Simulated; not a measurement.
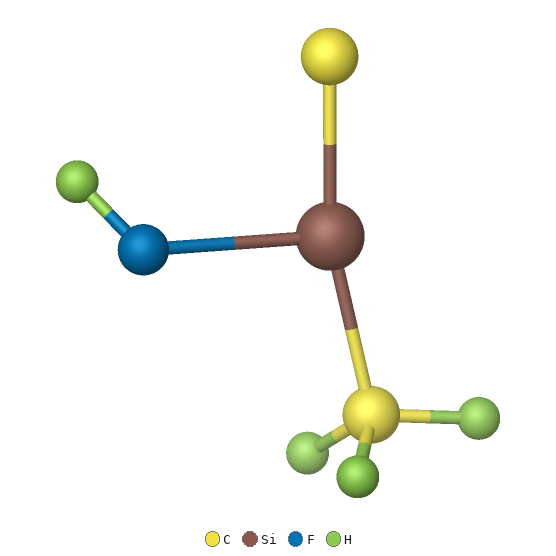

Charge +1, singlet. Computed geometry: PBE0-D4/def2-TZVP optimisation. No frequency run is at hand to confirm it as a minimum. Level of theory: RKS PBE0-D4/def2-TZVPP.

Computed properties:

The species is C₂H₄FSi⁺.
- HOMO energy (Kohn–Sham orbital): −12.29 eV
- LUMO energy (Kohn–Sham orbital): −9.82 eV
- HOMO–LUMO gap: 2.47 eV
- dispersion correction: −9.8 kJ/mol

The PBE0-D4/def2-TZVPP run behind this (8 atoms in its input) needed 2.9 s of wall time on 2 threads of Arm Neoverse V2. The host was shared with other jobs. The program was a development build.
